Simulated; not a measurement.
**CH4S2Si: molecular dynamics (part 1 of 4)**

The run: molecular dynamics of CH4S2Si. Method and program: RKS PBE/def2-SVP.

It belongs to a series of runs on one base structure; here: dynamics from the highest image of the converged band. Figures and captions count atoms from 1; the log counts them from 0 in places.

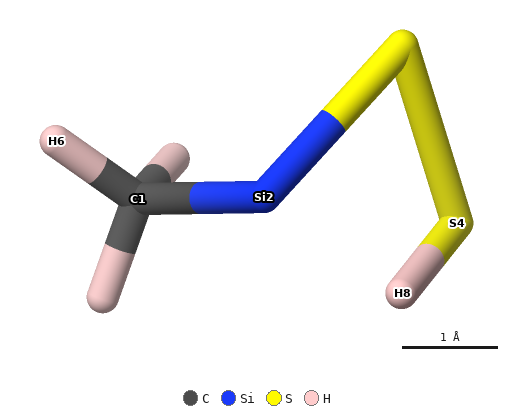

Figure 1. The starting structure (stick view, seen at a tilt; atoms are numbered from 1 in the order of the input). Bond lengths as drawn: C–H 1.11 Å, C–Si 1.91 Å, H–S 1.58 Å, S–S 2.11 Å and S–Si 2.22 Å.

## The input
```yaml
crystal:
  periodic: [false, false, false]
  atoms:
    - { symbol: C, position_ang: [-0.576688, 1.027871, -0.33831] }
    - { symbol: Si, position_ang: [-0.185948, -0.304551, 0.973585] }
    - { symbol: S, position_ang: [2.008939, -0.656545, 0.90345] }
    - { symbol: S, position_ang: [0.982762, -1.96214, -0.400112] }
    - { symbol: H, position_ang: [-1.574047, 0.845946, -0.789314] }
    - { symbol: H, position_ang: [-0.618344, 2.014487, 0.172376] }
    - { symbol: H, position_ang: [0.194151, 1.068084, -1.132447] }
    - { symbol: H, position_ang: [-0.230834, -2.033143, 0.610772] }
basis:
  gaussian: { orbitals: def2-SVP }
hamiltonian:
  xc: pbe
md:
  timestep: 0.5
  n_steps: 200
  ensemble: nve
  temperature: 300.0
  initial_velocities: maxwell_boltzmann
  seed: 6314
```

Machine: 2 threads of Intel Xeon (Sapphire Rapids), 16 GiB of memory available, shared host.

Run as:
```bash
dft run input.yaml --threads 2 --pin off --max-ram 3072MiB --backend cpu --events-out ev --progress --plain --runs-dir out
```

## The program's output
```
Engine: dft, x86_64-unknown-linux-gnu
Functional definition: PBE
  parameter kappa = 0.804
  parameter beta = 0.06672455060314922
  exchange = pbe_x(kappa = kappa, mu = beta*pi^2/3)
  correlation = pbe_c(beta = beta)
996 factors; their error is unknown
mean field evaluation 1: about -30617.9241 eV, gradient 5.3e1 eV
mean field evaluation 2: about -30597.7859 eV, gradient 8.8e1 eV
mean field evaluation 4: about -30624.0164 eV, gradient 1.7e1 eV
mean field evaluation 8: about -30625.0166 eV, gradient 1.4e-1 eV
mean field evaluation 16: about -30624.9422 eV, gradient 1.8e-3 eV
mean field -30624.94218056 eV, -1125.4458668042 hartree, gradient 3.8e-5 eV, S^2 0.000000; 0 other end points of the search recorded, 0 dependent functions left out
the calculation of the forces begins
reference -30624.94220943 eV, -1125.4458678653 hartree; 28, 28 occupied and 60, 60 virtual orbitals, 996 factors
md step     0: t =     0.00 fs  T =   300.0 K  F+E_penalty+E_count = -30624.94218056 eV  E_kin = 0.232668 eV  conserved = -30624.70951256 eV  (28 SCF iters)
these checks for a lower state are left out or cut short: starts, cluster_reference, orbital_swaps, neighbouring_geometries, increment
996 factors; their error is unknown
mean field -30624.93691830 eV, -1125.4456734197 hartree, gradient 2.3e-5 eV, S^2 0.000000; 0 other end points of the search recorded, 0 dependent functions left out
the calculation of the forces begins
reference -30624.93694717 eV, -1125.4456744806 hartree; 28, 28 occupied and 60, 60 virtual orbitals, 996 factors
md step     1: t =     0.50 fs  T =   293.3 K  F+E_penalty+E_count = -30624.93691830 eV  E_kin = 0.227508 eV  conserved = -30624.70941039 eV  (30 SCF iters)
[... from here on the SCF iterations and repeated set-up lines of each step are left out, up to the last step ...]
md step     2: t =     1.00 fs  T =   275.0 K  F+E_penalty+E_count = -30624.92246981 eV  E_kin = 0.213307 eV  conserved = -30624.70916282 eV  (30 SCF iters)
md step     3: t =     1.50 fs  T =   249.9 K  F+E_penalty+E_count = -30624.90264198 eV  E_kin = 0.193791 eV  conserved = -30624.70885072 eV  (30 SCF iters)
md step     4: t =     2.00 fs  T =   223.9 K  F+E_penalty+E_count = -30624.88225742 eV  E_kin = 0.173680 eV  conserved = -30624.70857756 eV  (30 SCF iters)
md step     5: t =     2.50 fs  T =   202.6 K  F+E_penalty+E_count = -30624.86555560 eV  E_kin = 0.157125 eV  conserved = -30624.70843013 eV  (30 SCF iters)
md step     6: t =     3.00 fs  T =   188.8 K  F+E_penalty+E_count = -30624.85485161 eV  E_kin = 0.146409 eV  conserved = -30624.70844309 eV  (30 SCF iters)
md step     7: t =     3.50 fs  T =   182.3 K  F+E_penalty+E_count = -30624.84998613 eV  E_kin = 0.141398 eV  conserved = -30624.70858860 eV  (30 SCF iters)
md step     8: t =     4.00 fs  T =   180.4 K  F+E_penalty+E_count = -30624.84872650 eV  E_kin = 0.139930 eV  conserved = -30624.70879680 eV  (31 SCF iters)
md step     9: t =     4.50 fs  T =   179.0 K  F+E_penalty+E_count = -30624.84782508 eV  E_kin = 0.138834 eV  conserved = -30624.70899101 eV  (31 SCF iters)
md step    10: t =     5.00 fs  T =   174.2 K  F+E_penalty+E_count = -30624.84421989 eV  E_kin = 0.135107 eV  conserved = -30624.70911284 eV  (31 SCF iters)
md step    11: t =     5.50 fs  T =   163.6 K  F+E_penalty+E_count = -30624.83597462 eV  E_kin = 0.126844 eV  conserved = -30624.70913107 eV  (30 SCF iters)
md step    12: t =     6.00 fs  T =   146.7 K  F+E_penalty+E_count = -30624.82279957 eV  E_kin = 0.113760 eV  conserved = -30624.70904003 eV  (30 SCF iters)
md step    13: t =     6.50 fs  T =   125.5 K  F+E_penalty+E_count = -30624.80615716 eV  E_kin = 0.097300 eV  conserved = -30624.70885708 eV  (30 SCF iters)
md step    14: t =     7.00 fs  T =   103.6 K  F+E_penalty+E_count = -30624.78897439 eV  E_kin = 0.080351 eV  conserved = -30624.70862354 eV  (30 SCF iters)
md step    15: t =     7.50 fs  T =    85.8 K  F+E_penalty+E_count = -30624.77495830 eV  E_kin = 0.066554 eV  conserved = -30624.70840417 eV  (30 SCF iters)
md step    16: t =     8.00 fs  T =    76.5 K  F+E_penalty+E_count = -30624.76756531 eV  E_kin = 0.059293 eV  conserved = -30624.70827185 eV  (30 SCF iters)
md step    17: t =     8.50 fs  T =    78.1 K  F+E_penalty+E_count = -30624.76886157 eV  E_kin = 0.060579 eV  conserved = -30624.70828234 eV  (30 SCF iters)
md step    18: t =     9.00 fs  T =    90.6 K  F+E_penalty+E_count = -30624.77867663 eV  E_kin = 0.070231 eV  conserved = -30624.70844608 eV  (29 SCF iters)
md step    19: t =     9.50 fs  T =   110.6 K  F+E_penalty+E_count = -30624.79445799 eV  E_kin = 0.085740 eV  conserved = -30624.70871821 eV  (30 SCF iters)
md step    20: t =    10.00 fs  T =   132.8 K  F+E_penalty+E_count = -30624.81197777 eV  E_kin = 0.102966 eV  conserved = -30624.70901219 eV  (29 SCF iters)
md step    21: t =    10.50 fs  T =   151.4 K  F+E_penalty+E_count = -30624.82667887 eV  E_kin = 0.117448 eV  conserved = -30624.70923118 eV  (29 SCF iters)
md step    22: t =    11.00 fs  T =   162.3 K  F+E_penalty+E_count = -30624.83517931 eV  E_kin = 0.125877 eV  conserved = -30624.70930219 eV  (30 SCF iters)
md step    23: t =    11.50 fs  T =   164.0 K  F+E_penalty+E_count = -30624.83640557 eV  E_kin = 0.127205 eV  conserved = -30624.70920073 eV  (29 SCF iters)
md step    24: t =    12.00 fs  T =   158.6 K  F+E_penalty+E_count = -30624.83195957 eV  E_kin = 0.122997 eV  conserved = -30624.70896272 eV  (30 SCF iters)
md step    25: t =    12.50 fs  T =   150.7 K  F+E_penalty+E_count = -30624.82554866 eV  E_kin = 0.116873 eV  conserved = -30624.70867610 eV  (30 SCF iters)
md step    26: t =    13.00 fs  T =   145.9 K  F+E_penalty+E_count = -30624.82161715 eV  E_kin = 0.113166 eV  conserved = -30624.70845087 eV  (30 SCF iters)
md step    27: t =    13.50 fs  T =   148.6 K  F+E_penalty+E_count = -30624.82365699 eV  E_kin = 0.115284 eV  conserved = -30624.70837272 eV  (30 SCF iters)
md step    28: t =    14.00 fs  T =   160.4 K  F+E_penalty+E_count = -30624.83289560 eV  E_kin = 0.124431 eV  conserved = -30624.70846500 eV  (30 SCF iters)
md step    29: t =    14.50 fs  T =   179.5 K  F+E_penalty+E_count = -30624.84792559 eV  E_kin = 0.139242 eV  conserved = -30624.70868371 eV  (30 SCF iters)
md step    30: t =    15.00 fs  T =   201.7 K  F+E_penalty+E_count = -30624.86536013 eV  E_kin = 0.156414 eV  conserved = -30624.70894614 eV  (30 SCF iters)
md step    31: t =    15.50 fs  T =   221.7 K  F+E_penalty+E_count = -30624.88109729 eV  E_kin = 0.171927 eV  conserved = -30624.70917043 eV  (30 SCF iters)
md step    32: t =    16.00 fs  T =   235.1 K  F+E_penalty+E_count = -30624.89160565 eV  E_kin = 0.182305 eV  conserved = -30624.70930032 eV  (30 SCF iters)
md step    33: t =    16.50 fs  T =   239.2 K  F+E_penalty+E_count = -30624.89483651 eV  E_kin = 0.185527 eV  conserved = -30624.70931000 eV  (30 SCF iters)
md step    34: t =    17.00 fs  T =   234.0 K  F+E_penalty+E_count = -30624.89065948 eV  E_kin = 0.181460 eV  conserved = -30624.70919941 eV  (30 SCF iters)
md step    35: t =    17.50 fs  T =   221.6 K  F+E_penalty+E_count = -30624.88086955 eV  E_kin = 0.171878 eV  conserved = -30624.70899166 eV  (30 SCF iters)
md step    36: t =    18.00 fs  T =   206.4 K  F+E_penalty+E_count = -30624.86880067 eV  E_kin = 0.160066 eV  conserved = -30624.70873476 eV  (30 SCF iters)
md step    37: t =    18.50 fs  T =   193.5 K  F+E_penalty+E_count = -30624.85853804 eV  E_kin = 0.150039 eV  conserved = -30624.70849921 eV  (30 SCF iters)
md step    38: t =    19.00 fs  T =   187.5 K  F+E_penalty+E_count = -30624.85379375 eV  E_kin = 0.145432 eV  conserved = -30624.70836207 eV  (29 SCF iters)
md step    39: t =    19.50 fs  T =   191.3 K  F+E_penalty+E_count = -30624.85670626 eV  E_kin = 0.148328 eV  conserved = -30624.70837853 eV  (30 SCF iters)
md step    40: t =    20.00 fs  T =   204.3 K  F+E_penalty+E_count = -30624.86700400 eV  E_kin = 0.158451 eV  conserved = -30624.70855342 eV  (30 SCF iters)
md step    41: t =    20.50 fs  T =   223.2 K  F+E_penalty+E_count = -30624.88195530 eV  E_kin = 0.173124 eV  conserved = -30624.70883130 eV  (30 SCF iters)
md step    42: t =    21.00 fs  T =   242.6 K  F+E_penalty+E_count = -30624.89724433 eV  E_kin = 0.188131 eV  conserved = -30624.70911378 eV  (30 SCF iters)
md step    43: t =    21.50 fs  T =   256.9 K  F+E_penalty+E_count = -30624.90850807 eV  E_kin = 0.199213 eV  conserved = -30624.70929498 eV  (30 SCF iters)
md step    44: t =    22.00 fs  T =   262.6 K  F+E_penalty+E_count = -30624.91297859 eV  E_kin = 0.203677 eV  conserved = -30624.70930174 eV  (30 SCF iters)
md step    45: t =    22.50 fs  T =   259.8 K  F+E_penalty+E_count = -30624.91060943 eV  E_kin = 0.201486 eV  conserved = -30624.70912362 eV  (30 SCF iters)
md step    46: t =    23.00 fs  T =   251.9 K  F+E_penalty+E_count = -30624.90421836 eV  E_kin = 0.195395 eV  conserved = -30624.70882369 eV  (30 SCF iters)
md step    47: t =    23.50 fs  T =   245.0 K  F+E_penalty+E_count = -30624.89849354 eV  E_kin = 0.189974 eV  conserved = -30624.70851999 eV  (30 SCF iters)
md step    48: t =    24.00 fs  T =   244.8 K  F+E_penalty+E_count = -30624.89816490 eV  E_kin = 0.189828 eV  conserved = -30624.70833718 eV  (30 SCF iters)
md step    49: t =    24.50 fs  T =   255.0 K  F+E_penalty+E_count = -30624.90609201 eV  E_kin = 0.197745 eV  conserved = -30624.70834663 eV  (29 SCF iters)
md step    50: t =    25.00 fs  T =   275.4 K  F+E_penalty+E_count = -30624.92216079 eV  E_kin = 0.213627 eV  conserved = -30624.70853386 eV  (30 SCF iters)
md step    51: t =    25.50 fs  T =   302.6 K  F+E_penalty+E_count = -30624.94347732 eV  E_kin = 0.234662 eV  conserved = -30624.70881489 eV  (29 SCF iters)
md step    52: t =    26.00 fs  T =   330.8 K  F+E_penalty+E_count = -30624.96562760 eV  E_kin = 0.256542 eV  conserved = -30624.70908599 eV  (29 SCF iters)
md step    53: t =    26.50 fs  T =   354.6 K  F+E_penalty+E_count = -30624.98427603 eV  E_kin = 0.275008 eV  conserved = -30624.70926852 eV  (29 SCF iters)
md step    54: t =    27.00 fs  T =   370.2 K  F+E_penalty+E_count = -30624.99642168 eV  E_kin = 0.287096 eV  conserved = -30624.70932578 eV  (29 SCF iters)
md step    55: t =    27.50 fs  T =   376.2 K  F+E_penalty+E_count = -30625.00102472 eV  E_kin = 0.291768 eV  conserved = -30624.70925647 eV  (29 SCF iters)
md step    56: t =    28.00 fs  T =   373.9 K  F+E_penalty+E_count = -30624.99906466 eV  E_kin = 0.289981 eV  conserved = -30624.70908327 eV  (29 SCF iters)
md step    57: t =    28.50 fs  T =   366.6 K  F+E_penalty+E_count = -30624.99319513 eV  E_kin = 0.284349 eV  conserved = -30624.70884587 eV  (29 SCF iters)
md step    58: t =    29.00 fs  T =   359.1 K  F+E_penalty+E_count = -30624.98710426 eV  E_kin = 0.278505 eV  conserved = -30624.70859940 eV  (31 SCF iters)
md step    59: t =    29.50 fs  T =   356.2 K  F+E_penalty+E_count = -30624.98463128 eV  E_kin = 0.276223 eV  conserved = -30624.70840857 eV  (29 SCF iters)
md step    60: t =    30.00 fs  T =   361.6 K  F+E_penalty+E_count = -30624.98874478 eV  E_kin = 0.280411 eV  conserved = -30624.70833352 eV  (29 SCF iters)
md step    61: t =    30.50 fs  T =   376.8 K  F+E_penalty+E_count = -30625.00061503 eV  E_kin = 0.292207 eV  conserved = -30624.70840813 eV  (29 SCF iters)
md step    62: t =    31.00 fs  T =   400.3 K  F+E_penalty+E_count = -30625.01910600 eV  E_kin = 0.310484 eV  conserved = -30624.70862231 eV  (29 SCF iters)
md step    63: t =    31.50 fs  T =   428.1 K  F+E_penalty+E_count = -30625.04094885 eV  E_kin = 0.332030 eV  conserved = -30624.70891929 eV  (29 SCF iters)
md step    64: t =    32.00 fs  T =   454.4 K  F+E_penalty+E_count = -30625.06163194 eV  E_kin = 0.352421 eV  conserved = -30624.70921142 eV  (29 SCF iters)
md step    65: t =    32.50 fs  T =   473.7 K  F+E_penalty+E_count = -30625.07676460 eV  E_kin = 0.367357 eV  conserved = -30624.70940757 eV  (29 SCF iters)
md step    66: t =    33.00 fs  T =   482.3 K  F+E_penalty+E_count = -30625.08348965 eV  E_kin = 0.374048 eV  conserved = -30624.70944205 eV  (29 SCF iters)
md step    67: t =    33.50 fs  T =   479.9 K  F+E_penalty+E_count = -30625.08149201 eV  E_kin = 0.372195 eV  conserved = -30624.70929719 eV  (29 SCF iters)
md step    68: t =    34.00 fs  T =   469.6 K  F+E_penalty+E_count = -30625.07324908 eV  E_kin = 0.364235 eV  conserved = -30624.70901455 eV  (29 SCF iters)
md step    69: t =    34.50 fs  T =   457.3 K  F+E_penalty+E_count = -30625.06335801 eV  E_kin = 0.354670 eV  conserved = -30624.70868772 eV  (29 SCF iters)
md step    70: t =    35.00 fs  T =   449.5 K  F+E_penalty+E_count = -30625.05706901 eV  E_kin = 0.348638 eV  conserved = -30624.70843118 eV  (29 SCF iters)
md step    71: t =    35.50 fs  T =   451.5 K  F+E_penalty+E_count = -30625.05851455 eV  E_kin = 0.350182 eV  conserved = -30624.70833258 eV  (29 SCF iters)
md step    72: t =    36.00 fs  T =   465.4 K  F+E_penalty+E_count = -30625.06935700 eV  E_kin = 0.360943 eV  conserved = -30624.70841388 eV  (29 SCF iters)
md step    73: t =    36.50 fs  T =   489.7 K  F+E_penalty+E_count = -30625.08843327 eV  E_kin = 0.379806 eV  conserved = -30624.70862744 eV  (29 SCF iters)
md step    74: t =    37.00 fs  T =   520.4 K  F+E_penalty+E_count = -30625.11246007 eV  E_kin = 0.403572 eV  conserved = -30624.70888798 eV  (29 SCF iters)
md step    75: t =    37.50 fs  T =   552.1 K  F+E_penalty+E_count = -30625.13733484 eV  E_kin = 0.428220 eV  conserved = -30624.70911489 eV  (29 SCF iters)
md step    76: t =    38.00 fs  T =   580.4 K  F+E_penalty+E_count = -30625.15940241 eV  E_kin = 0.450145 eV  conserved = -30624.70925772 eV  (29 SCF iters)
md step    77: t =    38.50 fs  T =   602.1 K  F+E_penalty+E_count = -30625.17628226 eV  E_kin = 0.466983 eV  conserved = -30624.70929882 eV  (29 SCF iters)
md step    78: t =    39.00 fs  T =   616.3 K  F+E_penalty+E_count = -30625.18718446 eV  E_kin = 0.477940 eV  conserved = -30624.70924464 eV  (29 SCF iters)
md step    79: t =    39.50 fs  T =   623.7 K  F+E_penalty+E_count = -30625.19282692 eV  E_kin = 0.483709 eV  conserved = -30624.70911789 eV  (29 SCF iters)
md step    80: t =    40.00 fs  T =   626.8 K  F+E_penalty+E_count = -30625.19507117 eV  E_kin = 0.486116 eV  conserved = -30624.70895469 eV  (29 SCF iters)
md step    81: t =    40.50 fs  T =   628.6 K  F+E_penalty+E_count = -30625.19633463 eV  E_kin = 0.487532 eV  conserved = -30624.70880226 eV  (29 SCF iters)
md step    82: t =    41.00 fs  T =   632.0 K  F+E_penalty+E_count = -30625.19883619 eV  E_kin = 0.490126 eV  conserved = -30624.70871068 eV  (29 SCF iters)
md step    83: t =    41.50 fs  T =   638.4 K  F+E_penalty+E_count = -30625.20381628 eV  E_kin = 0.495099 eV  conserved = -30624.70871768 eV  (29 SCF iters)
md step    84: t =    42.00 fs  T =   647.5 K  F+E_penalty+E_count = -30625.21097001 eV  E_kin = 0.502138 eV  conserved = -30624.70883224 eV  (29 SCF iters)
md step    85: t =    42.50 fs  T =   656.7 K  F+E_penalty+E_count = -30625.21833963 eV  E_kin = 0.509313 eV  conserved = -30624.70902625 eV  (29 SCF iters)
md step    86: t =    43.00 fs  T =   662.2 K  F+E_penalty+E_count = -30625.22278293 eV  E_kin = 0.513543 eV  conserved = -30624.70924030 eV  (29 SCF iters)
md step    87: t =    43.50 fs  T =   659.6 K  F+E_penalty+E_count = -30625.22092399 eV  E_kin = 0.511523 eV  conserved = -30624.70940062 eV  (29 SCF iters)
md step    88: t =    44.00 fs  T =   645.8 K  F+E_penalty+E_count = -30625.21031748 eV  E_kin = 0.500876 eV  conserved = -30624.70944116 eV  (29 SCF iters)
md step    89: t =    44.50 fs  T =   620.4 K  F+E_penalty+E_count = -30625.19047216 eV  E_kin = 0.481145 eV  conserved = -30624.70932671 eV  (29 SCF iters)
md step    90: t =    45.00 fs  T =   585.8 K  F+E_penalty+E_count = -30625.16336373 eV  E_kin = 0.454290 eV  conserved = -30624.70907378 eV  (29 SCF iters)
md step    91: t =    45.50 fs  T =   547.2 K  F+E_penalty+E_count = -30625.13312345 eV  E_kin = 0.424364 eV  conserved = -30624.70875928 eV  (29 SCF iters)
md step    92: t =    46.00 fs  T =   511.0 K  F+E_penalty+E_count = -30625.10480383 eV  E_kin = 0.396304 eV  conserved = -30624.70850014 eV  (29 SCF iters)
md step    93: t =    46.50 fs  T =   482.4 K  F+E_penalty+E_count = -30625.08256031 eV  E_kin = 0.374159 eV  conserved = -30624.70840151 eV  (29 SCF iters)
md step    94: t =    47.00 fs  T =   463.6 K  F+E_penalty+E_count = -30625.06804166 eV  E_kin = 0.359542 eV  conserved = -30624.70849945 eV  (29 SCF iters)
md step    95: t =    47.50 fs  T =   452.7 K  F+E_penalty+E_count = -30625.05983482 eV  E_kin = 0.351094 eV  conserved = -30624.70874105 eV  (29 SCF iters)
md step    96: t =    48.00 fs  T =   445.1 K  F+E_penalty+E_count = -30625.05425668 eV  E_kin = 0.345239 eV  conserved = -30624.70901768 eV  (29 SCF iters)
md step    97: t =    48.50 fs  T =   435.5 K  F+E_penalty+E_count = -30625.04700939 eV  E_kin = 0.337786 eV  conserved = -30624.70922301 eV  (29 SCF iters)
md step    98: t =    49.00 fs  T =   419.8 K  F+E_penalty+E_count = -30625.03483860 eV  E_kin = 0.325544 eV  conserved = -30624.70929445 eV  (29 SCF iters)
md step    99: t =    49.50 fs  T =   396.3 K  F+E_penalty+E_count = -30625.01655344 eV  E_kin = 0.307332 eV  conserved = -30624.70922145 eV  (29 SCF iters)
md step   100: t =    50.00 fs  T =   366.5 K  F+E_penalty+E_count = -30624.99324340 eV  E_kin = 0.284211 eV  conserved = -30624.70903258 eV  (29 SCF iters)
md step   101: t =    50.50 fs  T =   334.0 K  F+E_penalty+E_count = -30624.96785377 eV  E_kin = 0.259073 eV  conserved = -30624.70878038 eV  (29 SCF iters)
md step   102: t =    51.00 fs  T =   304.1 K  F+E_penalty+E_count = -30624.94434949 eV  E_kin = 0.235819 eV  conserved = -30624.70853093 eV  (30 SCF iters)
md step   103: t =    51.50 fs  T =   281.5 K  F+E_penalty+E_count = -30624.92665208 eV  E_kin = 0.218299 eV  conserved = -30624.70835333 eV  (29 SCF iters)
md step   104: t =    52.00 fs  T =   269.8 K  F+E_penalty+E_count = -30624.91753278 eV  E_kin = 0.209228 eV  conserved = -30624.70830503 eV  (29 SCF iters)
md step   105: t =    52.50 fs  T =   269.9 K  F+E_penalty+E_count = -30624.91770748 eV  E_kin = 0.209294 eV  conserved = -30624.70841310 eV  (30 SCF iters)
md step   106: t =    53.00 fs  T =   279.5 K  F+E_penalty+E_count = -30624.92542420 eV  E_kin = 0.216764 eV  conserved = -30624.70866026 eV  (30 SCF iters)
```

Cost: the PBE/def2-SVP dynamics run behind this (8 atoms in its input) needed 2.9 min of wall time on 2 threads of Intel Xeon Platinum 8488C (Sapphire Rapids). The machine was shared with other jobs. The program was a development build.
